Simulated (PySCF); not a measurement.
B$_{2}$SiH$_{3}$F$_{3}$: geometry relaxation

B$_{2}$SiH$_{3}$F$_{3}$, SMILES FB[SiH2]B(F)F, computed with PBE0-D3(BJ)/def2-SVP geometry optimisation, gas phase (PySCF 2.14.0).

It belongs to a series of runs on one base structure; here: H on Si replaced by BF2.

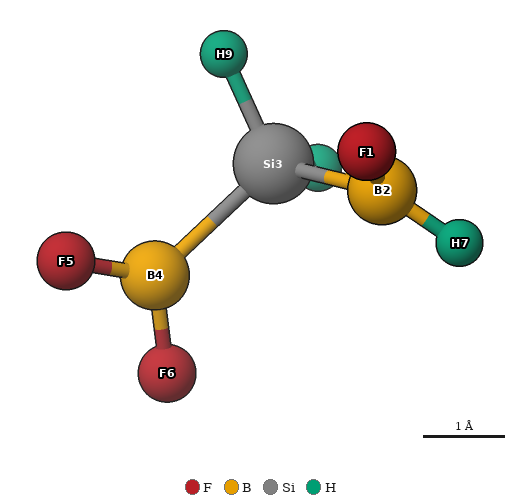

The structure as given in the input (ball-and-stick view, seen at a tilt; atoms are numbered from 1 in the order of the input). Bond lengths as drawn: B–F 1.28 to 1.30 Å, B–H 1.17 Å, B–Si 1.97 to 2.03 Å and H–Si 1.47 to 1.50 Å.

### Input file
```
{"job": {"xc": "PBE0", "basis": "def2-SVP", "d3": "d3bj", "grid": 1, "shake": 0.01, "kind": "geom"}, "charge": 0, "multiplicity": 1}
F     -2.103170     1.174380    -0.658360
B     -1.611020    -0.000890    -0.492240
Si    -0.076270    -0.221420     0.719710
B      1.649420     0.164530    -0.283060
F      2.239950     1.317710    -0.285830
F      2.179670    -0.696640    -1.106980
H     -2.102800    -0.840850    -1.140030
H      0.017500    -1.575290     1.283520
H     -0.135460     0.661330     1.929550
```

The first line tells a small driver script what to run in PySCF; the rest is the geometry in Å.

Machine: 1 CPU thread, shared host.

Launch command:
```bash
OMP_NUM_THREADS=1 python <driver script> task.json out
```

### The program's output
```
step   0  E = -639.82588008  max force = 0.036092
step   1  E = -639.83189118  max force = 0.005883
step   2  E = -639.83221830  max force = 0.002134
step   3  E = -639.83228844  max force = 0.000652
step   4  E = -639.83231892  max force = 0.000986
step   5  E = -639.83232623  max force = 0.001869
step   6  E = -639.83233004  max force = 0.001528
step   7  E = -639.83233288  max force = 0.000374
optimisation converged
```

### Trajectory as extended XYZ (Å, eV, eV/Å), 8 frames, from step=0 to step=7
```
9
Properties=species:S:1:pos:R:3:forces:R:3 step=0 energy=-17410.54901
F    -2.1032    1.1744   -0.6584   -0.7482   1.8559  -0.1726
B    -1.6110   -0.0009   -0.4922    0.3176  -0.5992   0.0651
Si   -0.0763   -0.2214    0.7197    0.9399   0.1369   0.9589
B     1.6494    0.1645   -0.2831   -0.6605  -0.2613  -0.1405
F     2.2399    1.3177   -0.2858    0.4059   1.2635   0.3834
F     2.1797   -0.6966   -1.1070    0.1926  -0.9626  -0.4214
H    -2.1028   -0.8408   -1.1400   -0.3771  -1.0136  -0.5503
H     0.0175   -1.5753    1.2835    0.0020  -0.6070   0.0071
H    -0.1355    0.6613    1.9296   -0.0721   0.1873  -0.1299
9
Properties=species:S:1:pos:R:3:forces:R:3 step=1 energy=-17410.71258
F    -2.1905    1.2664   -0.6583    0.1017  -0.3025   0.0465
B    -1.6829    0.0495   -0.4999   -0.0090   0.2014   0.0458
Si   -0.0561   -0.1980    0.7196   -0.1547   0.0273  -0.2419
B     1.5273    0.2018   -0.4933    0.2256   0.0559   0.1472
F     2.1131    1.3903   -0.4793   -0.0908  -0.2828  -0.1492
F     2.0133   -0.7054   -1.3254   -0.0842   0.2540   0.0694
H    -2.1805   -0.8468   -1.1533    0.0084   0.0528   0.0290
H     0.0483   -1.6093    1.2063   -0.0225   0.0317   0.0162
H    -0.0753    0.7754    1.8528    0.0255  -0.0377   0.0370
9
Properties=species:S:1:pos:R:3:forces:R:3 step=2 energy=-17410.72148
F    -2.2001    1.2554   -0.6458    0.0417  -0.1097   0.0337
B    -1.6784    0.0486   -0.4948   -0.0365   0.0914  -0.0153
Si   -0.0577   -0.1967    0.7168    0.0091   0.0646  -0.0760
B     1.5373    0.2090   -0.4790    0.0864   0.0674  -0.0707
F     2.1322    1.3878   -0.5079   -0.0676  -0.0338   0.0696
F     1.9943   -0.6865   -1.3336   -0.0369  -0.0367   0.0181
H    -2.1723   -0.8461   -1.1493    0.0043  -0.0086   0.0052
H     0.0389   -1.6085    1.1988   -0.0041  -0.0071   0.0082
H    -0.0776    0.7608    1.8640    0.0035  -0.0275   0.0272
9
Properties=species:S:1:pos:R:3:forces:R:3 step=3 energy=-17410.72339
F    -2.2110    1.2469   -0.6354   -0.0009  -0.0181   0.0088
B    -1.6790    0.0460   -0.4944   -0.0287   0.0216   0.0041
Si   -0.0550   -0.1930    0.7095    0.0208   0.0146  -0.0210
B     1.5408    0.2130   -0.4818    0.0014   0.0335  -0.0233
F     2.1298    1.3931   -0.4956    0.0017  -0.0029   0.0190
F     1.9951   -0.6787   -1.3411   -0.0012  -0.0047   0.0068
H    -2.1709   -0.8511   -1.1465    0.0070  -0.0123  -0.0080
H     0.0408   -1.6060    1.1884   -0.0020  -0.0156   0.0046
H    -0.0739    0.7538    1.8661    0.0018  -0.0161   0.0090
9
Properties=species:S:1:pos:R:3:forces:R:3 step=4 energy=-17410.72422
F    -2.2398    1.2302   -0.6201   -0.0249   0.0507   0.0034
B    -1.6849    0.0403   -0.4913   -0.0170  -0.0496   0.0017
Si   -0.0515   -0.1903    0.7003    0.0090  -0.0056   0.0179
B     1.5445    0.2279   -0.4856   -0.0252  -0.0162   0.0263
F     2.1377    1.4047   -0.4816    0.0300   0.0387  -0.0053
F     1.9994   -0.6598   -1.3479    0.0122   0.0028  -0.0199
H    -2.1662   -0.8613   -1.1456    0.0110  -0.0118  -0.0105
H     0.0484   -1.6072    1.1699    0.0044  -0.0074  -0.0102
H    -0.0712    0.7392    1.8711    0.0004  -0.0016  -0.0033
9
Properties=species:S:1:pos:R:3:forces:R:3 step=5 energy=-17410.72442
F    -2.2934    1.1929   -0.5861   -0.0654   0.0911  -0.0135
B    -1.6978    0.0218   -0.4864    0.0380  -0.0961   0.0040
Si   -0.0460   -0.1864    0.6857   -0.0029  -0.0342   0.0518
B     1.5517    0.2610   -0.4882   -0.0600  -0.0634   0.0567
F     2.1501    1.4336   -0.4558    0.0494   0.0636  -0.0185
F     2.0074   -0.6150   -1.3618    0.0240   0.0146  -0.0323
H    -2.1532   -0.8861   -1.1517    0.0063   0.0077  -0.0075
H     0.0695   -1.6104    1.1331    0.0165   0.0003  -0.0208
H    -0.0717    0.7125    1.8805   -0.0059   0.0165  -0.0199
9
Properties=species:S:1:pos:R:3:forces:R:3 step=6 energy=-17410.72452
F    -2.3249    1.1708   -0.5767   -0.0324   0.0597   0.0038
B    -1.7028    0.0121   -0.4859    0.0260  -0.0786  -0.0118
Si   -0.0442   -0.1860    0.6815   -0.0146  -0.0136   0.0428
B     1.5548    0.2780   -0.4848   -0.0435  -0.0493   0.0355
F     2.1550    1.4499   -0.4406    0.0322   0.0392  -0.0109
F     2.0126   -0.5901   -1.3658    0.0176   0.0187  -0.0183
H    -2.1416   -0.8989   -1.1581    0.0090   0.0029  -0.0072
H     0.0842   -1.6135    1.1151    0.0107   0.0043  -0.0175
H    -0.0764    0.7016    1.8844   -0.0050   0.0167  -0.0163
9
Properties=species:S:1:pos:R:3:forces:R:3 step=7 energy=-17410.72460
F    -2.3377    1.1558   -0.5734    0.0005  -0.0192   0.0030
B    -1.7042    0.0005   -0.4905    0.0154   0.0010  -0.0001
Si   -0.0461   -0.1870    0.6818   -0.0138  -0.0008   0.0089
B     1.5548    0.2897   -0.4775    0.0073  -0.0045  -0.0064
F     2.1544    1.4633   -0.4302   -0.0097  -0.0039   0.0096
F     2.0191   -0.5727   -1.3615   -0.0029   0.0101   0.0011
H    -2.1313   -0.9099   -1.1706    0.0034   0.0071  -0.0084
H     0.0963   -1.6155    1.1064    0.0060   0.0025  -0.0008
H    -0.0887    0.6998    1.8847   -0.0062   0.0079  -0.0070
```

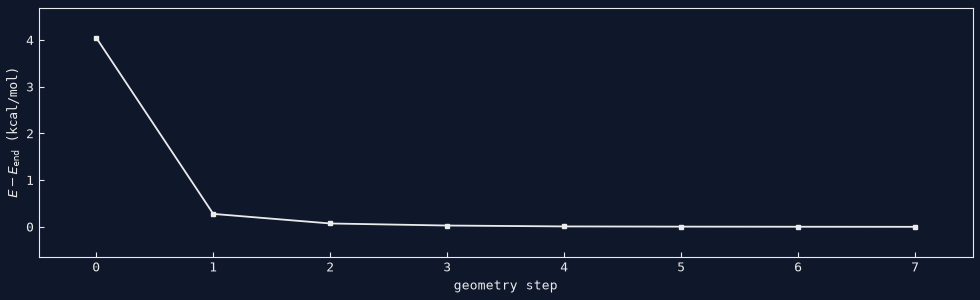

Progress of the relaxation, step by step (steps are counted from 0).

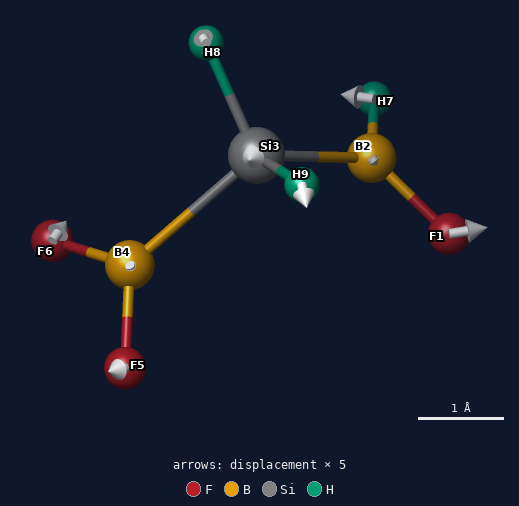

The starting structure with the displacements as white arrows, magnified 5 times (ball-and-stick view, seen at a tilt). The two geometries are laid on each other by the best rigid fit. The largest move after the best rigid fit is that of F1, 0.094 Å. Largest moves by element: F 0.094 Å, H 0.089 Å, Si 0.069 Å, B 0.022 Å. Among the contacts that change: B2–Si3 1.968 → 2.039 Å, B2–H7 1.169 → 1.214 Å, F1–B2 1.285 → 1.320 Å, Si3–H8 1.470 → 1.497 Å. Among the angles that change: H8–Si3–H9 103.6° → 109.9°, B2–Si3–H8 112.9° → 109.2°, Si3–B2–H7 126.1° → 122.6°. After 7 geometry steps the energy has fallen by 4.05 kcal/mol. Largest force component: 1.9 eV/Å at the start, 0.019 eV/Å at the end. (Atoms are counted from 1 in the order of the input.)

### Summary

- outcome: converged
- total energy: −639.832333 hartree
- dipole moment: 0.91 D
- point group: C1
- wall time: 31 s
- peak memory: 0.41 GiB

Hardware used: one thread of Arm Neoverse V1. The machine was shared with other jobs.
